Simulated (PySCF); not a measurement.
# C4H8BN: core binding energies at several levels of theory

How much do the core binding energies of C4H8BN (`CC#CB(C)N`) depend on the level of theory, and what does each level cost?

The runs use PySCF 2.14.0, with density-fitted response routines of our own; the level of theory stands in each step. All values are computed, except where a source is named. Atoms are numbered from 0 throughout.

## 1. Starting geometry

14 atoms, charge 0, multiplicity 1; geometry from: GFN2-xTB. The atoms were then displaced at random by about 0.01 Å, so the start is not that level's minimum.

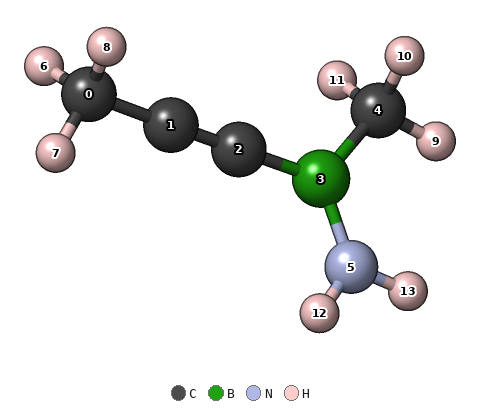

As it starts; carbon dark grey, boron green, nitrogen light blue, hydrogen pink, atoms numbered; sticks join atoms by distance.

## 2. Optimising the geometry at PBE0-D3(BJ)/def2-SVP

The job: settings as JSON, then the geometry in Å.

```
{"job": {"xc": "PBE0", "basis": "def2-SVP", "d3": "d3bj", "grid": 1, "shake": 0.01, "kind": "geom"}, "charge": 0, "multiplicity": 1}
C      3.062360    -0.201240     0.122590
C      1.599130    -0.026520     0.202370
C      0.387990     0.102090     0.269190
B     -1.067660     0.256310     0.362550
C     -2.037850    -1.036140     0.431490
N     -1.652720     1.534520     0.380660
H      3.307080    -0.828780    -0.717840
H      3.535530     0.798820    -0.033560
H      3.421320    -0.614920     1.057460
H     -3.097290    -0.784660     0.448590
H     -1.840820    -1.604370     1.354830
H     -1.843210    -1.700570    -0.387030
H     -1.126910     2.381110     0.331810
H     -2.654130     1.709260     0.449150
```

Started as:

```sh
OMP_NUM_THREADS=1 python probes_run.py task.json out
```

One launch serves the whole session: the jobs run in the order shown.

The program printed:

```text
step   0  E = -236.39426369  max force = 0.058106
step   1  E = -236.40017804  max force = 0.008208
step   2  E = -236.40042141  max force = 0.002254
step   3  E = -236.40049480  max force = 0.001754
step   4  E = -236.40051829  max force = 0.001056
step   5  E = -236.40052706  max force = 0.000457
step   6  E = -236.40052861  max force = 0.000306
optimisation converged
```

Wall time 38 s (1 thread of Arm Neoverse V1, shared host); peak memory 0.51 GiB.

Step by step:

| step | energy from step 0 (eV) | largest force component (eV/Å) |
| --- | --- | --- |
| 0 | 0.0000 | 2.9879 |
| 1 | -0.1609 | 0.4221 |
| 2 | -0.1676 | 0.1159 |
| 3 | -0.1696 | 0.0902 |
| 4 | -0.1702 | 0.0543 |
| 5 | -0.1704 | 0.0235 |
| 6 | -0.1705 | 0.0157 |

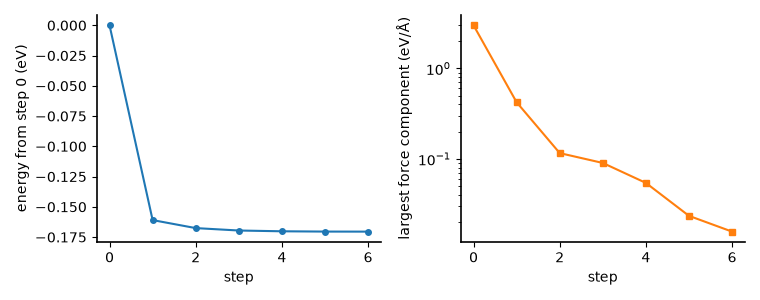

Energy and force, step by step.

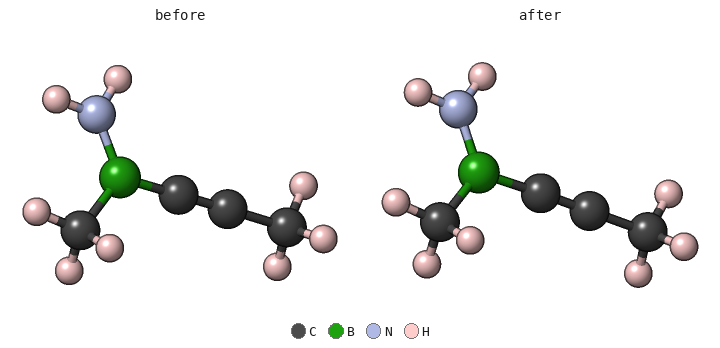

Before and after, at one scale.

Close pairs (by a distance rule), those that changed most:

| bond | before (Å) | after (Å) | change (Å) |
| --- | --- | --- | --- |
| C2–B3 | 1.467 | 1.541 | +0.074 |
| B3–C4 | 1.618 | 1.580 | -0.038 |
| C4–H11 | 1.072 | 1.103 | +0.030 |
| C0–H6 | 1.077 | 1.102 | +0.025 |
| C0–C1 | 1.476 | 1.452 | -0.023 |
| C0–H8 | 1.083 | 1.102 | +0.018 |
| C0–H7 | 1.117 | 1.101 | -0.016 |
| N5–H12 | 0.998 | 1.011 | +0.013 |

The final coordinates are the input of the step that follows.

| at the end point | value |
| --- | --- |
| rotational constants (GHz, main isotopes) | 7.916, 1.600, 1.353 |
| dipole moment (D) | 1.27 |

## 3. Core holes by ΔSCF: SCAN, X2C

The job: settings as JSON, then the geometry in Å.

```
{"job": {"kind": "xps"}, "charge": 0, "multiplicity": 1}
C      3.038749    -0.350350     0.155309
C      1.608529    -0.106463     0.221092
C      0.407953     0.100907     0.275622
B     -1.115382     0.322294     0.346969
C     -2.095534    -0.911065     0.463539
N     -1.602331     1.633668     0.309847
H      3.286814    -1.022904    -0.681417
H      3.603995     0.584518     0.015905
H      3.399871    -0.827181     1.080635
H     -3.160780    -0.632772     0.482173
H     -1.873034    -1.483394     1.379573
H     -1.933940    -1.608940    -0.374585
H     -0.998162     2.441374     0.238892
H     -2.588475     1.853133     0.350923
```

Level: delta-SCF UKS SCAN, pcX-2 on the ionised atom, pcseg-1 elsewhere, spin-free X2C.

The program printed:

```text
ground state, core basis on atom 0 (C), 155 functions
  cycle   1  E = -236.68304347  |g| = 6.45e-01
  cycle   2  E = -236.58120306  |g| = 8.66e-01
  cycle   3  E = -236.76263729  |g| = 3.33e-01
  cycle   4  E = -236.79439986  |g| = 3.74e-02
  cycle   5  E = -236.79456669  |g| = 2.75e-02
  cycle   6  E = -236.79475501  |g| = 5.29e-03
  cycle   7  E = -236.79476022  |g| = 2.16e-03
  cycle   8  E = -236.79476096  |g| = 7.33e-04
  cycle   9  E = -236.79476170  |g| = 7.14e-05
  E(ground) = -236.80663511 Eh
hole in C 1s of atom 0
  cycle   1  E = -225.52925798  |g| = 1.50e+00
  cycle   2  E = -224.17053543  |g| = 2.09e+00
  cycle   3  E = -225.69463457  |g| = 8.19e-01
  cycle   4  E = -225.91104123  |g| = 5.73e-01
  cycle   5  E = -226.07390044  |g| = 1.48e-01
  cycle   6  E = -226.08083627  |g| = 8.34e-02
  cycle   7  E = -226.08408591  |g| = 1.75e-02
  cycle   8  E = -226.08428394  |g| = 6.42e-03
  cycle   9  E = -226.08432956  |g| = 2.87e-03
  cycle  10  E = -226.08435083  |g| = 2.07e-03
  cycle  11  E = -226.08436198  |g| = 1.39e-03
  cycle  12  E = -226.08436975  |g| = 8.23e-04
  cycle  13  E = -226.08437299  |g| = 5.34e-04
  cycle  14  E = -226.08437539  |g| = 2.26e-04
  E(ion) = -226.09600360 Eh   <S^2> = 0.7720   hole on atom = 1.000   binding energy = 291.451 eV
ground state, core basis on atom 1 (C), 155 functions
  cycle   1  E = -236.79942931  |g| = 5.95e-02
  cycle   2  E = -236.79911822  |g| = 4.11e-02
  cycle   3  E = -236.79870916  |g| = 5.65e-02
  cycle   4  E = -236.79951414  |g| = 1.12e-02
  cycle   5  E = -236.79954801  |g| = 5.00e-04
  cycle   6  E = -236.79954797  |g| = 2.17e-04
  E(ground) = -236.81227837 Eh
hole in C 1s of atom 1
  cycle   1  E = -225.56292723  |g| = 1.51e+00
  cycle   2  E = -223.30496396  |g| = 2.40e+00
  cycle   3  E = -225.86943233  |g| = 7.24e-01
  cycle   4  E = -226.05378121  |g| = 4.25e-01
  cycle   5  E = -226.11957104  |g| = 2.22e-01
  cycle   6  E = -226.14214101  |g| = 6.71e-02
  cycle   7  E = -226.14429594  |g| = 3.55e-02
  cycle   8  E = -226.14504253  |g| = 1.24e-02
  cycle   9  E = -226.14529197  |g| = 7.25e-03
  cycle  10  E = -226.14545733  |g| = 4.58e-03
  cycle  11  E = -226.14550000  |g| = 1.87e-03
  cycle  12  E = -226.14550329  |g| = 7.06e-04
  cycle  13  E = -226.14550555  |g| = 3.19e-04
  E(ion) = -226.15760788 Eh   <S^2> = 0.8606   hole on atom = 1.000   binding energy = 289.928 eV
ground state, core basis on atom 2 (C), 155 functions
  cycle   1  E = -236.79867882  |g| = 6.49e-02
  cycle   2  E = -236.79674287  |g| = 9.24e-02
  cycle   3  E = -236.79832104  |g| = 4.91e-02
  cycle   4  E = -236.79895747  |g| = 7.09e-03
  cycle   5  E = -236.79897129  |g| = 5.49e-04
  cycle   6  E = -236.79896965  |g| = 2.27e-04
  E(ground) = -236.81154594 Eh
hole in C 1s of atom 2
  cycle   1  E = -225.59237408  |g| = 1.51e+00
  cycle   2  E = -224.45190063  |g| = 2.02e+00
  cycle   3  E = -225.90005449  |g| = 7.48e-01
  cycle   4  E = -226.08655382  |g| = 3.94e-01
  cycle   5  E = -226.16002812  |g| = 1.27e-01
  cycle   6  E = -226.16837683  |g| = 5.38e-02
  cycle   7  E = -226.16981024  |g| = 1.93e-02
  cycle   8  E = -226.17017848  |g| = 1.06e-02
  cycle   9  E = -226.17039425  |g| = 6.54e-03
  cycle  10  E = -226.17054902  |g| = 3.25e-03
  cycle  11  E = -226.17056913  |g| = 1.79e-03
  cycle  12  E = -226.17057102  |g| = 7.83e-04
  cycle  13  E = -226.17057155  |g| = 2.57e-04
  E(ion) = -226.18218534 Eh   <S^2> = 0.8429   hole on atom = 1.000   binding energy = 289.240 eV
ground state, core basis on atom 3 (B), 155 functions
  cycle   1  E = -236.78972568  |g| = 5.40e-02
  cycle   2  E = -236.78825780  |g| = 8.01e-02
  cycle   3  E = -236.78958180  |g| = 3.99e-02
  cycle   4  E = -236.78998591  |g| = 1.05e-02
  cycle   5  E = -236.79001409  |g| = 2.55e-03
  cycle   6  E = -236.79001541  |g| = 2.34e-04
  E(ground) = -236.80286002 Eh
hole in B 1s of atom 3
  cycle   1  E = -229.19484877  |g| = 1.18e+00
  cycle   2  E = -227.72663497  |g| = 1.87e+00
  cycle   3  E = -229.33228975  |g| = 6.58e-01
  cycle   4  E = -229.47638143  |g| = 4.85e-01
  cycle   5  E = -229.59968650  |g| = 1.07e-01
  cycle   6  E = -229.60407440  |g| = 6.00e-02
  cycle   7  E = -229.60591171  |g| = 2.58e-02
  cycle   8  E = -229.60627437  |g| = 9.72e-03
  cycle   9  E = -229.60637109  |g| = 5.15e-03
  cycle  10  E = -229.60642077  |g| = 3.92e-03
  cycle  11  E = -229.60645863  |g| = 1.58e-03
  cycle  12  E = -229.60646656  |g| = 8.17e-04
  cycle  13  E = -229.60646729  |g| = 5.17e-04
  cycle  14  E = -229.60646816  |g| = 3.99e-04
  E(ion) = -229.62046442 Eh   <S^2> = 0.8041   hole on atom = 1.000   binding energy = 195.443 eV
ground state, core basis on atom 4 (C), 155 functions
  cycle   1  E = -236.79366462  |g| = 5.66e-02
  cycle   2  E = -236.79362680  |g| = 1.81e-02
  cycle   3  E = -236.79359751  |g| = 2.11e-02
  cycle   4  E = -236.79370730  |g| = 2.87e-03
  cycle   5  E = -236.79370937  |g| = 6.32e-04
  cycle   6  E = -236.79370985  |g| = 1.81e-04
  E(ground) = -236.80567445 Eh
hole in C 1s of atom 4
  cycle   1  E = -225.58823547  |g| = 1.50e+00
  cycle   2  E = -225.04743756  |g| = 1.71e+00
  cycle   3  E = -226.05275369  |g| = 4.43e-01
  cycle   4  E = -226.01394484  |g| = 4.84e-01
  cycle   5  E = -226.14508718  |g| = 8.12e-02
  cycle   6  E = -226.14767324  |g| = 4.14e-02
  cycle   7  E = -226.14843826  |g| = 1.01e-02
  cycle   8  E = -226.14847957  |g| = 5.75e-03
  cycle   9  E = -226.14850186  |g| = 9.88e-04
  cycle  10  E = -226.14850234  |g| = 5.75e-04
  cycle  11  E = -226.14850236  |g| = 2.20e-04
  E(ion) = -226.15914531 Eh   <S^2> = 0.7663   hole on atom = 1.000   binding energy = 289.707 eV
ground state, core basis on atom 5 (N), 155 functions
  cycle   1  E = -236.80783729  |g| = 7.32e-02
  cycle   2  E = -236.80775999  |g| = 2.47e-02
  cycle   3  E = -236.80762838  |g| = 3.42e-02
  cycle   4  E = -236.80789220  |g| = 7.26e-03
  cycle   5  E = -236.80790587  |g| = 1.84e-03
  cycle   6  E = -236.80790662  |g| = 1.81e-04
  E(ground) = -236.81785802 Eh
hole in N 1s of atom 5
  cycle   1  E = -221.22913772  |g| = 1.86e+00
  cycle   2  E = -220.12622318  |g| = 2.22e+00
  cycle   3  E = -221.71041785  |g| = 6.32e-01
  cycle   4  E = -221.68413387  |g| = 6.35e-01
  cycle   5  E = -221.91403779  |g| = 1.79e-01
  cycle   6  E = -221.93114388  |g| = 5.18e-02
  cycle   7  E = -221.93264266  |g| = 1.13e-02
  cycle   8  E = -221.93270652  |g| = 4.59e-03
  cycle   9  E = -221.93272024  |g| = 1.41e-03
  cycle  10  E = -221.93272098  |g| = 7.66e-04
  cycle  11  E = -221.93272240  |g| = 3.76e-04
  E(ion) = -221.94142758 Eh   <S^2> = 0.7639   hole on atom = 1.000   binding energy = 404.808 eV
```

It took 50 s on 1 thread of Arm Neoverse V1, shared host; peak memory 0.54 GiB.

Binding energies by hole, beside the orbital energy of the ground state; the difference holds orbital relaxation and, for a density functional, its self-interaction error:

| hole | stands for | environment | ΔSCF (eV) | −ε (eV) | ⟨S²⟩ |
| --- | --- | --- | --- | --- | --- |
| C1s on C0 | C0 | propargylic methyl carbon | 291.45 | 274.2 | 0.772 |
| C1s on C1 | C1 | alkyne carbon | 289.93 (doubtful) | 273.4 | 0.861 |
| C1s on C2 | C2 | alkyne carbon | 289.24 | 272.6 | 0.843 |
| B1s on B3 | B3 | boron bonded to 2 C, N | 195.44 | 179.7 | 0.804 |
| C1s on C4 | C4 | methyl carbon bonded to B | 289.71 | 272.6 | 0.766 |
| N1s on N5 | N5 | nitrogen bonded to B, 2 H | 404.81 | 385.8 | 0.764 |

Doubtful: the ion did not converge, its hole moved, or its ⟨S²⟩ is well above 0.75. Rows just under that mark are hardly safer.

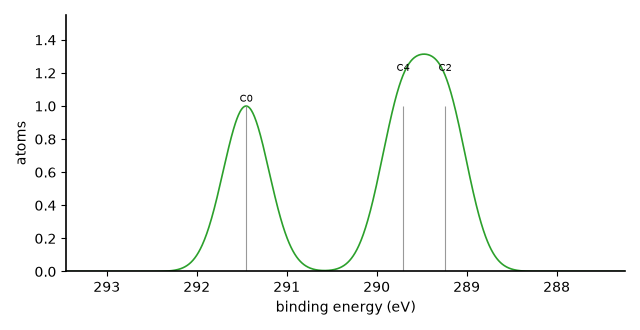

The C1s photoelectron lines, weighted by the number of atoms. Only 3 of the 4 C atoms are covered by sound results. Lines are broadened to a width of 0.60 eV (Gaussian).

## 4. Core-electron binding energies: B3LYP, X2C

Settings changed since step 3:

```diff
@@ -1,2 +1,2 @@
-{"job": {"kind": "xps"}, "charge": 0, "multiplicity": 1}
+{"job": {"kind": "xps", "xc": "B3LYP"}, "charge": 0, "multiplicity": 1}
 C      3.038749    -0.350350     0.155309
```

Level: delta-SCF UKS B3LYP, pcX-2 on the ionised atom, pcseg-1 elsewhere, spin-free X2C.

The program printed:

```text
ground state, core basis on atom 0 (C), 155 functions
  cycle   1  E = -236.86060545  |g| = 5.45e-01
  cycle   2  E = -236.80654081  |g| = 7.10e-01
  cycle   3  E = -236.92653012  |g| = 2.27e-01
  cycle   4  E = -236.94003606  |g| = 3.53e-02
  cycle   5  E = -236.94024551  |g| = 1.93e-02
  cycle   6  E = -236.94033370  |g| = 3.32e-03
  cycle   7  E = -236.94033679  |g| = 9.71e-04
  cycle   8  E = -236.94033683  |g| = 1.46e-04
  E(ground) = -236.94018217 Eh
hole in C 1s of atom 0
  cycle   1  E = -225.67979926  |g| = 1.51e+00
  cycle   2  E = -225.15731170  |g| = 1.70e+00
  cycle   3  E = -226.08454659  |g| = 5.38e-01
  cycle   4  E = -226.13510218  |g| = 4.23e-01
  cycle   5  E = -226.22617588  |g| = 4.10e-02
  cycle   6  E = -226.22689148  |g| = 1.58e-02
  cycle   7  E = -226.22701536  |g| = 4.28e-03
  cycle   8  E = -226.22702380  |g| = 1.98e-03
  cycle   9  E = -226.22702696  |g| = 5.28e-04
  cycle  10  E = -226.22702735  |g| = 3.43e-04
  E(ion) = -226.22691887 Eh   <S^2> = 0.7594   hole on atom = 1.000   binding energy = 291.523 eV
ground state, core basis on atom 1 (C), 155 functions
  cycle   1  E = -236.94502395  |g| = 4.43e-02
  cycle   2  E = -236.94482754  |g| = 3.31e-02
  cycle   3  E = -236.94479745  |g| = 3.47e-02
  cycle   4  E = -236.94509263  |g| = 5.38e-03
  cycle   5  E = -236.94510088  |g| = 5.08e-04
  cycle   6  E = -236.94510073  |g| = 1.57e-04
  E(ground) = -236.94484113 Eh
hole in C 1s of atom 1
  cycle   1  E = -225.71256158  |g| = 1.52e+00
  cycle   2  E = -224.30253267  |g| = 2.17e+00
  cycle   3  E = -226.10184024  |g| = 6.13e-01
  cycle   4  E = -226.22826242  |g| = 3.43e-01
  cycle   5  E = -226.27975408  |g| = 8.94e-02
  cycle   6  E = -226.28322959  |g| = 2.84e-02
  cycle   7  E = -226.28364945  |g| = 1.33e-02
  cycle   8  E = -226.28375972  |g| = 5.42e-03
  cycle   9  E = -226.28380395  |g| = 2.54e-03
  cycle  10  E = -226.28382892  |g| = 1.59e-03
  cycle  11  E = -226.28383270  |g| = 3.33e-04
  E(ion) = -226.28364913 Eh   <S^2> = 0.7854   hole on atom = 1.000   binding energy = 290.106 eV
ground state, core basis on atom 2 (C), 155 functions
  cycle   1  E = -236.94433444  |g| = 4.56e-02
  cycle   2  E = -236.94382714  |g| = 4.95e-02
  cycle   3  E = -236.94417771  |g| = 3.24e-02
  cycle   4  E = -236.94444191  |g| = 3.14e-03
  cycle   5  E = -236.94444556  |g| = 3.45e-04
  E(ground) = -236.94421996 Eh
hole in C 1s of atom 2
  cycle   1  E = -225.74179491  |g| = 1.52e+00
  cycle   2  E = -224.80227652  |g| = 1.96e+00
  cycle   3  E = -226.11991685  |g| = 6.44e-01
  cycle   4  E = -226.25825247  |g| = 3.14e-01
  cycle   5  E = -226.30654072  |g| = 6.55e-02
  cycle   6  E = -226.30873951  |g| = 2.51e-02
  cycle   7  E = -226.30903926  |g| = 7.66e-03
  cycle   8  E = -226.30909539  |g| = 4.19e-03
  cycle   9  E = -226.30912959  |g| = 1.92e-03
  cycle  10  E = -226.30914455  |g| = 6.15e-04
  cycle  11  E = -226.30914461  |g| = 2.75e-04
  E(ion) = -226.30899960 Eh   <S^2> = 0.7803   hole on atom = 1.000   binding energy = 289.399 eV
ground state, core basis on atom 3 (B), 155 functions
  cycle   1  E = -236.93749899  |g| = 3.33e-02
  cycle   2  E = -236.93749494  |g| = 1.45e-02
  cycle   3  E = -236.93747033  |g| = 1.75e-02
  cycle   4  E = -236.93753973  |g| = 5.34e-03
  cycle   5  E = -236.93754663  |g| = 8.57e-04
  cycle   6  E = -236.93754643  |g| = 1.15e-04
  E(ground) = -236.93728855 Eh
hole in B 1s of atom 3
  cycle   1  E = -229.32669277  |g| = 1.18e+00
  cycle   2  E = -228.27069588  |g| = 1.71e+00
  cycle   3  E = -229.57519939  |g| = 5.32e-01
  cycle   4  E = -229.66721162  |g| = 3.80e-01
  cycle   5  E = -229.73927269  |g| = 8.71e-02
  cycle   6  E = -229.74274428  |g| = 2.77e-02
  cycle   7  E = -229.74316320  |g| = 1.08e-02
  cycle   8  E = -229.74321980  |g| = 3.44e-03
  cycle   9  E = -229.74323077  |g| = 1.47e-03
  cycle  10  E = -229.74323464  |g| = 8.78e-04
  cycle  11  E = -229.74323726  |g| = 2.53e-04
  E(ion) = -229.74305391 Eh   <S^2> = 0.7647   hole on atom = 1.000   binding energy = 195.765 eV
ground state, core basis on atom 4 (C), 155 functions
  cycle   1  E = -236.93986906  |g| = 4.20e-02
  cycle   2  E = -236.93983244  |g| = 1.73e-02
  cycle   3  E = -236.93976355  |g| = 2.37e-02
  cycle   4  E = -236.93990154  |g| = 6.33e-03
  cycle   5  E = -236.93991102  |g| = 4.17e-04
  E(ground) = -236.93979659 Eh
hole in C 1s of atom 4
  cycle   1  E = -225.73672548  |g| = 1.51e+00
  cycle   2  E = -225.32989102  |g| = 1.64e+00
  cycle   3  E = -226.24176897  |g| = 3.23e-01
  cycle   4  E = -226.23639858  |g| = 3.18e-01
  cycle   5  E = -226.28859735  |g| = 4.46e-02
  cycle   6  E = -226.28941793  |g| = 2.00e-02
  cycle   7  E = -226.28959151  |g| = 4.20e-03
  cycle   8  E = -226.28960216  |g| = 1.66e-03
  cycle   9  E = -226.28960443  |g| = 4.86e-04
  E(ion) = -226.28947647 Eh   <S^2> = 0.7592   hole on atom = 1.000   binding energy = 289.810 eV
ground state, core basis on atom 5 (N), 155 functions
  cycle   1  E = -236.95243147  |g| = 5.25e-02
  cycle   2  E = -236.95237945  |g| = 2.12e-02
  cycle   3  E = -236.95233841  |g| = 2.53e-02
  cycle   4  E = -236.95246930  |g| = 3.42e-03
  cycle   5  E = -236.95247238  |g| = 3.97e-04
  E(ground) = -236.95236051 Eh
hole in N 1s of atom 5
  cycle   1  E = -221.38161912  |g| = 1.87e+00
  cycle   2  E = -220.84190076  |g| = 2.00e+00
  cycle   3  E = -221.98499838  |g| = 4.35e-01
  cycle   4  E = -221.96032153  |g| = 4.53e-01
  cycle   5  E = -222.07494747  |g| = 6.83e-02
  cycle   6  E = -222.07713489  |g| = 2.21e-02
  cycle   7  E = -222.07741127  |g| = 2.92e-03
  cycle   8  E = -222.07741572  |g| = 1.52e-03
  cycle   9  E = -222.07741647  |g| = 4.15e-04
  E(ion) = -222.07721552 Eh   <S^2> = 0.7581   hole on atom = 1.000   binding energy = 404.773 eV
```

Wall time 54 s (1 thread of Arm Neoverse V1, shared host); peak memory 0.63 GiB.

Binding energies by hole, beside the orbital energy of the ground state; the difference holds orbital relaxation and, for a density functional, its self-interaction error:

| hole | stands for | environment | ΔSCF (eV) | −ε (eV) | ⟨S²⟩ |
| --- | --- | --- | --- | --- | --- |
| C1s on C0 | C0 | propargylic methyl carbon | 291.52 | 277.5 | 0.759 |
| C1s on C1 | C1 | alkyne carbon | 290.11 | 276.7 | 0.785 |
| C1s on C2 | C2 | alkyne carbon | 289.40 | 275.9 | 0.780 |
| B1s on B3 | B3 | boron bonded to 2 C, N | 195.77 | 183.4 | 0.765 |
| C1s on C4 | C4 | methyl carbon bonded to B | 289.81 | 275.9 | 0.759 |
| N1s on N5 | N5 | nitrogen bonded to B, 2 H | 404.77 | 389.6 | 0.758 |

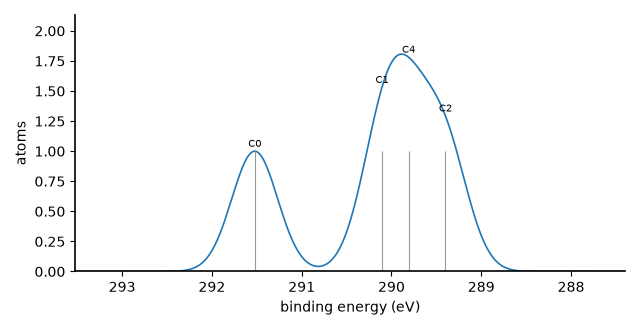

The C1s photoelectron lines, weighted by the number of atoms. Lines are broadened to a width of 0.60 eV (Gaussian).

(Continued in part 2 of 4.)
